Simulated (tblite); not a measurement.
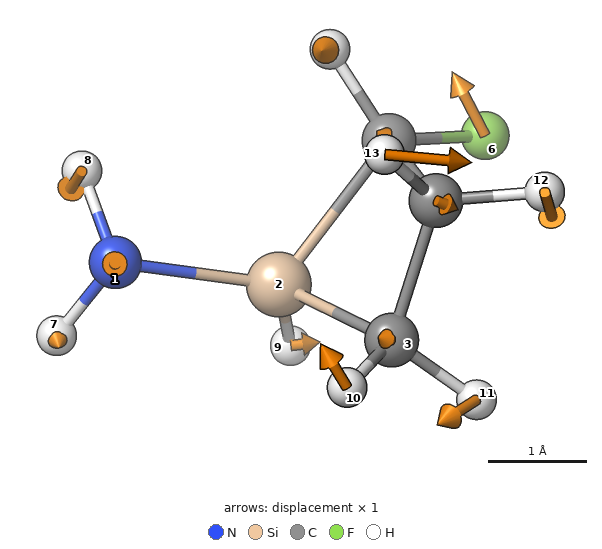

A relaxation of C3H8FNSi. The starting structure is drawn; orange arrows show the displacements, at their true length. The two geometries are superimposed by the best rigid fit.

The picture is a ball-and-stick view, seen at a tilt.

Computed with GFN2-xTB geometry optimisation, gas phase in tblite. 

> What happened in the run?

The atom that moves furthest after the best rigid fit is an H atom (0.91 Å). Largest moves by element: H 0.91 Å, F 0.76 Å, N 0.35 Å, C 0.29 Å, Si 0.04 Å. Some distances before and after: N–Si 1.790 → 1.722 Å, C–Si 1.843 → 1.909 Å, C–Si 1.873 → 1.924 Å, C–H 1.137 → 1.089 Å. Bond angles that change, for instance: Si–N–H 107.8° → 118.1°, F–C–H 114.8° → 105.4°, Si–C–F 110.2° → 117.7°. Among other motions, torsion angles change about C–C by about 35°, C–C by about 35°, N–Si by about 30°. Over 107 geometry steps the energy falls by 58.9 kJ/mol. The run took 0.55 s on 1 thread of Arm Neoverse V1 (shared host).
